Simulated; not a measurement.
# Band structure of 1T-NiSSe under 1T-VSTe by spin

1T-NiSSe under 1T-VSTe, with a = 3.403 Å in the plane. An LDA+U calculation by the program (a plane-wave cutoff of 420 eV and 18 × 18 × 1 k-points). The cell of 6 atoms carries a moment of 1.61 μB. Zero is the Fermi level, the same for both spins.

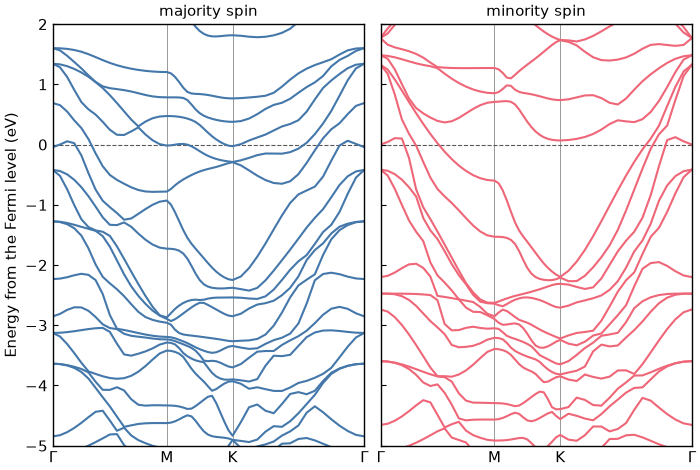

Four majority bands cross the Fermi level. Three minority bands cross the Fermi level. The bands are those of this one magnetic state; whether another order of the moments lies lower isn't tested here. Spin–orbit coupling is left out.

Cost of the run (SCF, bands and DOS, LDA+U, spin-polarised, VNiTeSeS2, 6 atoms, k-mesh 18×18×1, cutoff 420 eV): 57 s of wall time on 4 threads of Intel Xeon 6975P-C (Granite Rapids), shared host.
